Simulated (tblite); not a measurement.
Run report: C$_{4}$H$_{8}$FGe, geometry relaxation (part 1 of 2)

C$_{4}$H$_{8}$FGe, multiplicity 2, computed with GFN2-xTB geometry optimisation, gas phase (tblite 0.8.0).

It belongs to a series of runs on one base structure; here: H removed from sp3 C.

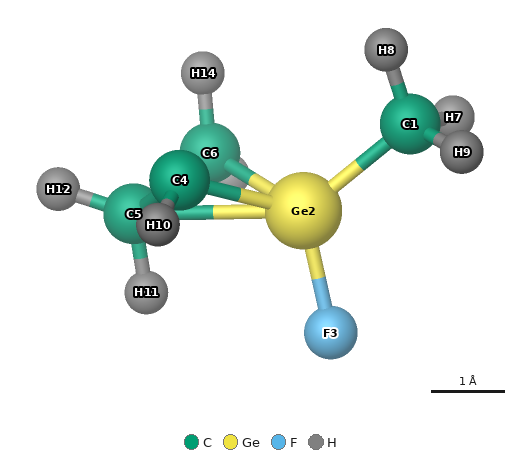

Figure 1. The starting structure (ball-and-stick view, seen at a tilt; atoms are numbered from 1 in the order of the input). Sticks mark near contacts. Bond lengths as drawn: C–C 1.51 Å, C–Ge 1.92 to 2.39 Å, C–H 1.09 to 1.12 Å and F–Ge 1.74 Å.

## Input file
```
{"job": {"kind": "relax", "xc": "GFN2-xTB", "basis": "xTB"}, "charge": 0, "multiplicity": 2}
C      2.221600     0.285000     0.015900
Ge     0.500300    -0.558700     0.133000
F      0.444800    -2.290800    -0.011300
C     -0.852700     0.296900     1.191100
C     -1.846200    -0.099100     0.119700
C     -0.836600     0.419900    -0.883000
H      2.581500     0.172300    -1.037100
H      2.185200     1.372000     0.236300
H      2.990400    -0.195800     0.660700
H     -1.058800    -0.162500     2.192500
H     -1.958800    -1.206500    -0.010800
H     -2.792600     0.458400     0.157600
H     -0.898900    -0.004900    -1.880100
H     -0.680100     1.513500    -0.906700
```

The first line tells a small driver script what to run in tblite; the rest is the geometry in Å.

Run on 1 CPU thread, shared host.

Launch command:
```bash
OMP_NUM_THREADS=1 python <driver script> task.json out
```

## The program's output
```
step      E/eV     max force
  0    -521.20147    5.095
  1    -521.81579    2.189
  2    -522.25116    2.417
  3    -522.53565    0.990
  4    -522.63391    0.626
  5    -522.70101    0.706
  6    -522.77252    0.713
  7    -522.82920    0.620
  8    -522.87761    0.672
  9    -522.91908    0.588
 10    -522.94724    0.463
 11    -522.97531    0.412
 12    -523.00117    0.393
 13    -523.02168    0.470
 14    -523.04095    0.376
 15    -523.05770    0.291
 16    -523.07029    0.280
 17    -523.08227    0.401
 18    -523.09842    0.491
 19    -523.11677    0.440
 20    -523.13104    0.308
 21    -523.13975    0.211
 22    -523.14588    0.183
 23    -523.15045    0.187
 24    -523.15391    0.176
 25    -523.15608    0.125
 26    -523.15783    0.110
 27    -523.16003    0.146
 28    -523.16264    0.159
 29    -523.16498    0.135
 30    -523.16677    0.112
 31    -523.16866    0.134
 32    -523.17156    0.208
 33    -523.17586    0.267
 34    -523.18017    0.218
 35    -523.18346    0.166
 36    -523.18628    0.159
 37    -523.18965    0.154
 38    -523.19384    0.197
 39    -523.19778    0.151
 40    -523.20056    0.114
 41    -523.20272    0.121
 42    -523.20471    0.129
 43    -523.20643    0.126
 44    -523.20776    0.112
 45    -523.20875    0.085
 46    -523.20956    0.070
 47    -523.21023    0.076
 48    -523.21075    0.049
 49    -523.21124    0.057
 50    -523.21174    0.086
 51    -523.21226    0.086
 52    -523.21272    0.053
 53    -523.21307    0.054
 54    -523.21339    0.061
 55    -523.21378    0.085
 56    -523.21425    0.075
 57    -523.21468    0.047
 58    -523.21503    0.050
 59    -523.21536    0.071
 60    -523.21576    0.077
 61    -523.21628    0.058
 62    -523.21702    0.074
 63    -523.21808    0.092
 64    -523.21940    0.125
 65    -523.22072    0.129
 66    -523.22181    0.079
 67    -523.22253    0.110
 68    -523.22334    0.082
 69    -523.22440    0.105
 70    -523.22598    0.103
 71    -523.22669    0.055
 72    -523.22723    0.060
 73    -523.22768    0.081
 74    -523.22807    0.051
 75    -523.22831    0.047
 76    -523.22838    0.025
 77    -523.22847    0.024
 78    -523.22856    0.030
 79    -523.22867    0.026
 80    -523.22875    0.021
 81    -523.22882    0.020
 82    -523.22887    0.017
 83    -523.22892    0.022
 84    -523.22899    0.024
 85    -523.22907    0.026
 86    -523.22918    0.028
 87    -523.22928    0.027
 88    -523.22937    0.023
 89    -523.22944    0.013
 90    -523.22948    0.010
 91    -523.22949    0.008
```

## Trajectory as extended XYZ (Å, eV, eV/Å), 34 of the 92 frames kept, from step=0 to step=91
```
14
Properties=species:S:1:pos:R:3:forces:R:3 step=0 energy=-521.20147
C     2.2216    0.2850    0.0159    2.4410   0.1310  -0.4220
Ge    0.5003   -0.5587    0.1330    1.0770   1.8350   0.2000
F     0.4448   -2.2908   -0.0113    0.0220  -0.5590  -0.0460
C    -0.8527    0.2969    1.1911   -1.3580  -3.1300   3.7840
C    -1.8462   -0.0991    0.1197    0.3210   1.7620   0.2040
C    -0.8366    0.4199   -0.8830    0.1280  -1.0140  -3.6820
H     2.5815    0.1723   -1.0371   -0.1400   0.1340   0.7800
H     2.1852    1.3720    0.2363   -0.1930  -0.8730  -0.0340
H     2.9904   -0.1958    0.6607   -0.4300   0.4730  -0.3910
H    -1.0588   -0.1625    2.1925   -0.4090   0.9980  -0.0240
H    -1.9588   -1.2065   -0.0108   -0.3610   0.8920   0.3850
H    -2.7926    0.4584    0.1576    0.0460  -0.5080  -0.0020
H    -0.8989   -0.0049   -1.8801   -0.9210   0.6370  -0.7960
H    -0.6801    1.5135   -0.9067   -0.2240  -0.7770   0.0420
14
Properties=species:S:1:pos:R:3:forces:R:3 step=3 energy=-522.53565
C     2.3378    0.3007   -0.0025   -0.3170  -0.1610   0.1510
Ge    0.5533   -0.4433    0.1520   -0.1070  -0.3430   0.0220
F     0.4507   -2.3092   -0.0144    0.1740   0.5240  -0.0150
C    -0.9082    0.1137    1.2915    0.2990  -0.4950   0.0290
C    -1.8115   -0.0233    0.1238   -0.3620  -0.5820  -0.3350
C    -0.8286    0.3777   -1.0018   -0.0930  -0.1990   0.6160
H     2.5963    0.1792   -1.0242    0.6110   0.0010  -0.7000
H     2.1807    1.3297    0.2371    0.2760   0.5750   0.1280
H     3.0042   -0.1811    0.6609    0.8730  -0.1900   0.4270
H    -1.1213   -0.1341    2.3003   -0.5950   0.0930   0.5750
H    -1.9855   -1.1202    0.0183   -0.2420   0.3600  -0.0080
H    -2.7962    0.4382    0.1578    0.0600   0.3070   0.0290
H    -0.9778    0.0162   -1.9989   -0.5640   0.1540  -0.3790
H    -0.6945    1.4554   -0.9221   -0.0120  -0.0420  -0.5390
14
Properties=species:S:1:pos:R:3:forces:R:3 step=6 energy=-522.77252
C     2.3691    0.2947    0.0002    0.3410   0.0610  -0.0140
Ge    0.5592   -0.4464    0.1594    0.0840  -0.1180  -0.0850
F     0.4738   -2.2617   -0.0179    0.2130   0.1170  -0.0660
C    -0.9153    0.0070    1.3242   -0.3360  -0.0340   0.1560
C    -1.8236   -0.0337    0.1202   -0.0460   0.0250   0.3170
C    -0.8417    0.3459   -1.0061   -0.1530   0.0680  -0.1160
H     2.6573    0.1853   -1.0554    0.1610   0.0770   0.5400
H     2.2160    1.3523    0.2447    0.3840  -0.3100  -0.0920
H     3.0792   -0.1801    0.6826   -0.0450   0.2840  -0.3480
H    -1.1981   -0.1134    2.3714   -0.0990   0.1200  -0.5580
H    -2.0295   -1.0913    0.0180   -0.4210  -0.5210  -0.2450
H    -2.7896    0.4689    0.1617    0.1350   0.3020   0.1000
H    -1.0563    0.0426   -2.0433   -0.1920   0.0040   0.6090
H    -0.7012    1.4293   -0.9820   -0.0250  -0.0750  -0.1960
14
Properties=species:S:1:pos:R:3:forces:R:3 step=8 energy=-522.87761
C     2.3950    0.2926    0.0039    0.2360   0.0760  -0.0010
Ge    0.5609   -0.4668    0.1570    0.1850   0.6460   0.0170
F     0.5040   -2.2231   -0.0252    0.2160  -0.4410  -0.1290
C    -0.9331   -0.0401    1.3345   -0.2250  -0.0040  -0.0930
C    -1.8402   -0.0523    0.1363   -0.0500   0.0080  -0.0200
C    -0.8617    0.3352   -0.9948   -0.0360   0.0570  -0.0150
H     2.7079    0.1934   -1.0430    0.0230   0.0090   0.4070
H     2.2667    1.3534    0.2438    0.2190  -0.2910  -0.0640
H     3.1260   -0.1634    0.6750   -0.1450   0.1410  -0.2270
H    -1.2486   -0.0970    2.3707    0.0200   0.0470  -0.3490
H    -2.0846   -1.1148   -0.0029   -0.3360   0.0570  -0.1530
H    -2.7751    0.5124    0.1721    0.1290   0.0510   0.1860
H    -1.1122    0.0544   -2.0178   -0.1540  -0.3420   0.2470
H    -0.7058    1.4155   -1.0318   -0.0820  -0.0140   0.1930
14
Properties=species:S:1:pos:R:3:forces:R:3 step=11 energy=-522.97531
C     2.4357    0.2959    0.0109   -0.0960   0.0120   0.0600
Ge    0.5789   -0.4226    0.1601   -0.0800  -0.0920   0.0420
F     0.5625   -2.2264   -0.0473    0.2210   0.0710  -0.0590
C    -0.9656   -0.0930    1.3264    0.1510  -0.0040  -0.1930
C    -1.8630   -0.0700    0.1404   -0.0400   0.0250  -0.1790
C    -0.8866    0.3268   -0.9841   -0.0430  -0.0340  -0.0130
H     2.7666    0.1986   -1.0088    0.0420  -0.1100  -0.3270
H     2.3406    1.3426    0.2408    0.0580   0.3660   0.0920
H     3.1699   -0.1435    0.6587    0.1240  -0.2610   0.2930
H    -1.3004   -0.0751    2.3458    0.0520  -0.0020   0.0560
H    -2.1781   -1.1172   -0.0394   -0.1580   0.3530  -0.0630
H    -2.7499    0.5599    0.2060   -0.0690  -0.0180   0.1520
H    -1.1870    0.0206   -1.9766    0.0430  -0.3730  -0.1180
H    -0.7243    1.4027   -1.0551   -0.2030   0.0660   0.2590
14
Properties=species:S:1:pos:R:3:forces:R:3 step=14 energy=-523.04095
C     2.4686    0.3069    0.0216    0.1710   0.0870  -0.0160
Ge    0.5873   -0.3961    0.1634    0.0210  -0.3340  -0.1710
F     0.6400   -2.2236   -0.0730    0.1740   0.3320  -0.0020
C    -0.9782   -0.1327    1.3039   -0.0390  -0.0530   0.1520
C    -1.8836   -0.0692    0.1275   -0.0360   0.1140   0.2020
C    -0.9110    0.3165   -0.9892   -0.0530  -0.0520  -0.0930
H     2.8058    0.1873   -1.0096   -0.1330  -0.0300   0.1400
H     2.4047    1.3693    0.2480    0.0790  -0.0680  -0.0050
H     3.2012   -0.1596    0.6777   -0.2440  -0.0330   0.0100
H    -1.3224   -0.0585    2.3227    0.1610  -0.0160  -0.0300
H    -2.2729   -1.0733   -0.0772   -0.0960  -0.0070  -0.0240
H    -2.7409    0.5917    0.2538   -0.0680   0.1010   0.0190
H    -1.2282   -0.0581   -1.9589    0.2610   0.0550  -0.0570
H    -0.7711    1.3990   -1.0328   -0.1980  -0.0960  -0.1240
14
Properties=species:S:1:pos:R:3:forces:R:3 step=17 energy=-523.08227
C     2.4992    0.3201    0.0291   -0.2690  -0.1010   0.0350
Ge    0.5930   -0.4108    0.1464   -0.0210   0.4000   0.0100
F     0.7171   -2.1805   -0.0919    0.1610  -0.1040  -0.0680
C    -0.9861   -0.1723    1.3008    0.0030  -0.1270  -0.0490
C    -1.9049   -0.0613    0.1380   -0.0510  -0.0790  -0.0280
C    -0.9344    0.3009   -0.9947   -0.0170  -0.0110   0.1140
H     2.8201    0.1760   -1.0006   -0.0110   0.0080   0.0860
H     2.4583    1.3832    0.2537    0.0410  -0.1130  -0.0130
H     3.1971   -0.1775    0.6971   -0.1570   0.0010  -0.0140
H    -1.3189   -0.0503    2.3160    0.1570  -0.0060   0.0700
H    -2.3479   -1.0382   -0.1008   -0.0260  -0.0040   0.1320
H    -2.7418    0.6276    0.2876    0.0870   0.0780  -0.0100
H    -1.2243   -0.1011   -1.9615    0.1360   0.0970  -0.0260
H    -0.8273    1.3837   -1.0413   -0.0340  -0.0390  -0.2390
14
Properties=species:S:1:pos:R:3:forces:R:3 step=19 energy=-523.11677
C     2.5000    0.3225    0.0386   -0.3650  -0.0890   0.0520
Ge    0.5959   -0.3884    0.1292   -0.1940   0.3270   0.2220
F     0.8034   -2.1472   -0.1152    0.1100  -0.0900  -0.0860
C    -0.9941   -0.2196    1.2978    0.0670  -0.0920  -0.1600
C    -1.9285   -0.0592    0.1493    0.0340  -0.1230  -0.1740
C    -0.9568    0.2860   -0.9923    0.0300   0.0950   0.0270
H     2.8259    0.1662   -0.9790    0.0920  -0.0510  -0.1870
H     2.5085    1.3802    0.2568   -0.0490   0.1290   0.0510
H     3.1675   -0.1935    0.7115    0.0070  -0.1430   0.1350
H    -1.2922   -0.0446    2.3153    0.1060  -0.0030   0.0850
H    -2.4151   -1.0101   -0.1060   -0.0200  -0.0110   0.1910
H    -2.7343    0.6677    0.3151    0.1760  -0.0150  -0.0070
H    -1.1978   -0.1254   -1.9666   -0.0630  -0.0640   0.0040
H    -0.8830    1.3649   -1.0768    0.0690   0.1310  -0.1530
14
Properties=species:S:1:pos:R:3:forces:R:3 step=22 energy=-523.14588
C     2.4736    0.3200    0.0476    0.1520   0.0570  -0.0170
Ge    0.5819   -0.3521    0.1328    0.0420  -0.1350   0.0170
F     0.8725   -2.1254   -0.1391   -0.0120   0.1750  -0.0450
C    -0.9947   -0.2519    1.2875   -0.0330   0.0050   0.0760
C    -1.9383   -0.0626    0.1464    0.0670   0.0180  -0.0060
C    -0.9674    0.2879   -0.9949    0.0380   0.0600  -0.1040
H     2.8237    0.1531   -0.9697   -0.0430  -0.0360   0.0540
H     2.5315    1.3815    0.2630   -0.0920  -0.0010   0.0350
H     3.1255   -0.2180    0.7299   -0.1150  -0.0400   0.0100
H    -1.2490   -0.0444    2.3147    0.0130  -0.0300  -0.0520
H    -2.4584   -0.9966   -0.0886   -0.0120  -0.0500   0.0580
H    -2.7130    0.6907    0.3316    0.0970  -0.0200  -0.0050
H    -1.1711   -0.1483   -1.9679   -0.1470  -0.1000   0.0450
H    -0.9176    1.3657   -1.1152    0.0470   0.0970  -0.0670
14
Properties=species:S:1:pos:R:3:forces:R:3 step=25 energy=-523.15608
C     2.4781    0.3240    0.0508   -0.0180   0.0000   0.0290
Ge    0.5820   -0.3487    0.1370    0.0650   0.0400  -0.0990
F     0.8967   -2.0987   -0.1546   -0.0190   0.0140  -0.0580
C    -0.9975   -0.2689    1.2879    0.0520   0.0160  -0.0230
C    -1.9350   -0.0646    0.1436    0.0110   0.0390   0.0520
C    -0.9682    0.2931   -1.0038   -0.0160  -0.0550   0.0330
H     2.8255    0.1450   -0.9642   -0.0130   0.0040   0.0500
H     2.5324    1.3845    0.2700   -0.0220  -0.0250   0.0180
H     3.1067   -0.2310    0.7398   -0.0360   0.0140   0.0150
H    -1.2405   -0.0468    2.3136   -0.0280  -0.0260  -0.0280
H    -2.4770   -0.9941   -0.0766    0.0820   0.0660  -0.0160
H    -2.6928    0.6994    0.3378   -0.0060   0.0290   0.0070
H    -1.1880   -0.1678   -1.9632   -0.0540  -0.0230   0.0500
H    -0.9232    1.3740   -1.1401    0.0020  -0.0950  -0.0290
14
Properties=species:S:1:pos:R:3:forces:R:3 step=28 energy=-523.16264
C     2.4802    0.3284    0.0601   -0.1080  -0.0280   0.0220
Ge    0.5904   -0.3375    0.1211   -0.1510   0.0430   0.0250
F     0.9278   -2.0717   -0.1824   -0.0190  -0.0860  -0.0760
C    -0.9903   -0.2843    1.2829    0.1040   0.0500  -0.0440
C    -1.9342   -0.0577    0.1511    0.0240   0.0210  -0.0240
C    -0.9762    0.2852   -1.0058   -0.0110  -0.0210   0.0030
H     2.8277    0.1377   -0.9489    0.0740   0.0250  -0.0490
H     2.5400    1.3853    0.2800    0.0230   0.0540   0.0320
H     3.0836   -0.2419    0.7542    0.0600   0.0040   0.0780
H    -1.2350   -0.0521    2.3045    0.0030  -0.0310   0.0520
H    -2.4912   -0.9752   -0.0737    0.0340   0.0210   0.0080
H    -2.6775    0.7186    0.3511   -0.0070   0.0290   0.0310
H    -1.2082   -0.1966   -1.9498   -0.0280  -0.0390  -0.0270
H    -0.9378    1.3615   -1.1665    0.0040  -0.0410  -0.0310
14
Properties=species:S:1:pos:R:3:forces:R:3 step=30 energy=-523.16677
C     2.4736    0.3289    0.0670    0.0120   0.0060   0.0030
Ge    0.5880   -0.3293    0.1107   -0.0500  -0.0740   0.0120
F     0.9349   -2.0634   -0.2050   -0.0340  -0.0640  -0.0620
C    -0.9770   -0.2832    1.2789   -0.0300   0.0950   0.0510
C    -1.9281   -0.0502    0.1553   -0.0190   0.0060  -0.0030
C    -0.9792    0.2794   -1.0082   -0.0120   0.0110  -0.0730
H     2.8305    0.1360   -0.9409    0.0590   0.0460   0.0210
H     2.5378    1.3870    0.2887    0.0270  -0.0030   0.0160
H     3.0704   -0.2459    0.7668    0.0190   0.0460   0.0310
H    -1.2316   -0.0599    2.3007    0.0530  -0.0480   0.0590
H    -2.4861   -0.9650   -0.0692   -0.0280  -0.0250   0.0300
H    -2.6686    0.7287    0.3581    0.0080   0.0170   0.0360
H    -1.2254   -0.2149   -1.9411    0.0030  -0.0420  -0.0720
H    -0.9398    1.3512   -1.1840   -0.0070   0.0300  -0.0490
14
Properties=species:S:1:pos:R:3:forces:R:3 step=33 energy=-523.17586
C     2.4607    0.3291    0.0793    0.1600   0.0490   0.0070
Ge    0.5764   -0.3335    0.0925    0.2340  -0.0990  -0.0810
F     0.9250   -2.0676   -0.2554   -0.0480  -0.0240  -0.0150
C    -0.9559   -0.2541    1.2815   -0.1340   0.0650   0.0100
C    -1.9167   -0.0337    0.1623   -0.0770  -0.0030   0.0050
C    -0.9850    0.2703   -1.0255   -0.0560   0.0190  -0.0070
H     2.8445    0.1454   -0.9239    0.0080   0.0300   0.1200
H     2.5287    1.3884    0.3074   -0.0360  -0.0670  -0.0060
H     3.0514   -0.2403    0.7939   -0.0490   0.0540  -0.0580
H    -1.2153   -0.0860    2.3131    0.0670  -0.0450   0.0030
H    -2.4683   -0.9559   -0.0507   -0.0840   0.0100   0.0840
H    -2.6559    0.7457    0.3717    0.0060  -0.0130  -0.0240
H    -1.2530   -0.2465   -1.9434    0.0430   0.0200   0.0130
H    -0.9374    1.3381   -1.2250   -0.0330   0.0050  -0.0540
14
Properties=species:S:1:pos:R:3:forces:R:3 step=36 energy=-523.18628
C     2.4631    0.3364    0.0998    0.0020  -0.0040   0.0080
Ge    0.5823   -0.3396    0.0593   -0.0300   0.0530  -0.0040
F     0.9456   -2.0621   -0.3292   -0.0470  -0.0330   0.0150
C    -0.9428   -0.2321    1.2764    0.0880  -0.0550  -0.0950
C    -1.9199   -0.0148    0.1715    0.0150   0.0040  -0.0250
C    -1.0077    0.2572   -1.0437    0.0110   0.0000   0.0560
H     2.8726    0.1539   -0.8871    0.0970  -0.0130  -0.0380
H     2.5358    1.3899    0.3329   -0.0840   0.0650   0.0270
H     3.0195   -0.2381    0.8303    0.0670  -0.0360   0.0340
H    -1.1817   -0.1195    2.3217    0.0180  -0.0300  -0.0690
H    -2.4916   -0.9307   -0.0221   -0.0820   0.0650   0.1200
H    -2.6349    0.7820    0.3979   -0.0250  -0.0170  -0.0940
H    -1.2792   -0.2996   -1.9388    0.0170   0.0530   0.0670
H    -0.9619    1.3164   -1.2912   -0.0480  -0.0510  -0.0020
14
Properties=species:S:1:pos:R:3:forces:R:3 step=39 energy=-523.19778
C     2.4739    0.3459    0.1270   -0.0740  -0.0600  -0.0320
Ge    0.5933   -0.3331    0.0138   -0.1480   0.0260   0.0120
F     0.9658   -2.0530   -0.4184   -0.0490   0.0400   0.0520
C    -0.9140   -0.2233    1.2548    0.0660  -0.0680   0.0560
C    -1.9200    0.0088    0.1809    0.0730  -0.0110   0.0370
C    -1.0339    0.2410   -1.0570    0.0400  -0.0230  -0.0530
H     2.9261    0.1603   -0.8415    0.0930   0.0370  -0.0010
H     2.5271    1.4000    0.3699   -0.0400  -0.0190   0.0060
H     2.9887   -0.2420    0.8788    0.0640   0.0340   0.0240
H    -1.1395   -0.1660    2.3091    0.0220  -0.0300  -0.0910
H    -2.5402   -0.8844    0.0365   -0.0060   0.0180   0.0270
H    -2.6079    0.8264    0.4118    0.0140   0.0780  -0.0440
H    -1.3178   -0.3607   -1.9131   -0.0010  -0.0620  -0.0680
H    -1.0023    1.2795   -1.3749   -0.0540   0.0400   0.0750
14
Properties=species:S:1:pos:R:3:forces:R:3 step=41 energy=-523.20272
C     2.4740    0.3449    0.1331   -0.0170  -0.0220  -0.0160
Ge    0.5903   -0.3328   -0.0018    0.0450  -0.0310  -0.0230
F     0.9502   -2.0566   -0.4422   -0.0410   0.0630   0.0630
C    -0.8974   -0.2165    1.2501   -0.0280  -0.0250   0.0120
C    -1.9125    0.0180    0.1853   -0.0080   0.0010   0.0140
C    -1.0378    0.2345   -1.0647   -0.0270  -0.0240  -0.0340
H     2.9526    0.1689   -0.8271    0.0180   0.0510   0.0610
H     2.5093    1.4010    0.3830   -0.0250  -0.0930  -0.0280
H     2.9879   -0.2361    0.8949   -0.0130   0.0590  -0.0300
H    -1.1252   -0.1881    2.3022    0.0210  -0.0250   0.0030
H    -2.5465   -0.8692    0.0653    0.0220  -0.0190  -0.0250
H    -2.6010    0.8401    0.4057    0.0880   0.0830   0.0000
H    -1.3316   -0.3772   -1.9103    0.0090  -0.0730  -0.0660
H    -1.0128    1.2686   -1.3956   -0.0450   0.0570   0.0690
14
Properties=species:S:1:pos:R:3:forces:R:3 step=44 energy=-523.20776
C     2.4728    0.3405    0.1344    0.0230   0.0090   0.0060
Ge    0.5907   -0.3349   -0.0135    0.0380   0.0120  -0.0280
F     0.9346   -2.0544   -0.4456   -0.0130  -0.0190   0.0360
C    -0.8894   -0.2185    1.2458   -0.0210   0.0070  -0.0450
C    -1.9099    0.0228    0.1874   -0.0290  -0.0170  -0.0430
C    -1.0441    0.2277   -1.0739   -0.0340   0.0060   0.0080
H     2.9767    0.1812   -0.8137   -0.0140   0.0060  -0.0120
H     2.4939    1.3935    0.3878   -0.0320   0.0230  -0.0080
H     2.9903   -0.2258    0.9029   -0.0350  -0.0130   0.0070
H    -1.1115   -0.2060    2.2981    0.0020  -0.0160   0.0400
H    -2.5546   -0.8591    0.0830    0.0120   0.0070  -0.0420
H    -2.5859    0.8597    0.3997    0.1080   0.0140   0.0280
H    -1.3341   -0.3944   -1.9182    0.0110   0.0420   0.0470
H    -1.0302    1.2673   -1.3964   -0.0160  -0.0590   0.0060
```

The GFN2-xTB geometry optimisation behind this (14 atoms in its input) needed 0.82 s (wall time) on one thread of Arm Neoverse N1, with a peak memory of 0.18 GiB. The machine was shared with other jobs.
